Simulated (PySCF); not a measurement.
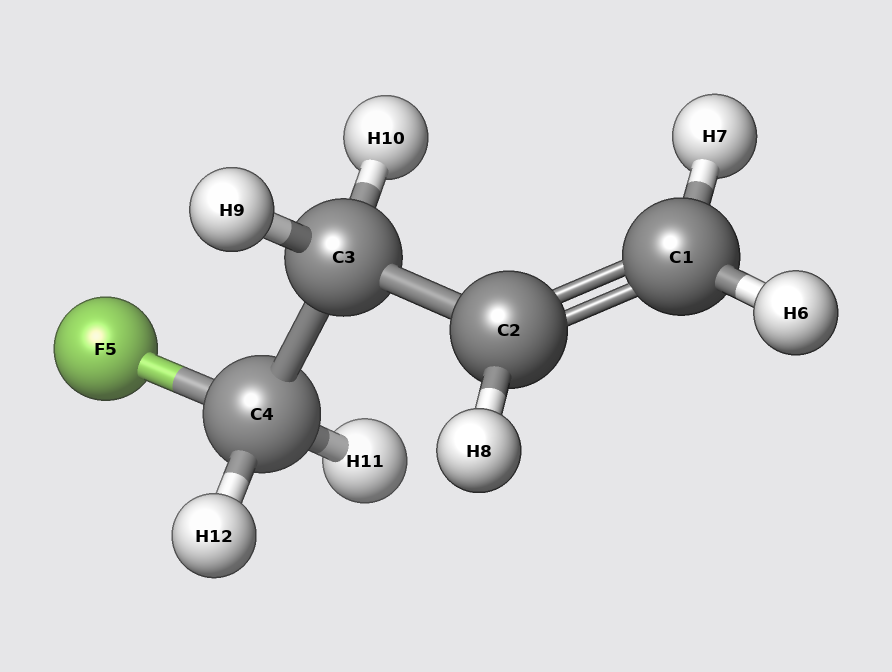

Geometry: an end point of a reaction path computed with GFN2-xTB. Level of theory: B3LYP/pcJ-1 indirect spin-spin coupling, non-relativistic, gas phase (PySCF 2.14.0). Isotopes: 13C, 19F, 1H.

Give the spin–spin coupling constants of these pairs, with the number of bonds between them: C4/F5, C3/F5, F5/H12, F5/H11, C2/F5, F5/H9, F5/H10.

```
   pair  bonds apart  J (Hz)
 C4, F5            1  −227.5
 C3, F5            2    18.8
F5, H12            2    52.1
F5, H11            2    53.4
 C2, F5            3    13.6
 F5, H9            3     8.1
F5, H10            3     6.1
```

Density functionals are unreliable for couplings to fluorine, so those rows may be far off.

The B3LYP/pcJ-1 indirect spin-spin coupling run behind this (12 atoms in its input) took 20 s on one thread of Intel Xeon Platinum 8488C, with a peak memory of 0.83 GiB. The host was shared with other jobs, which can slow a run.
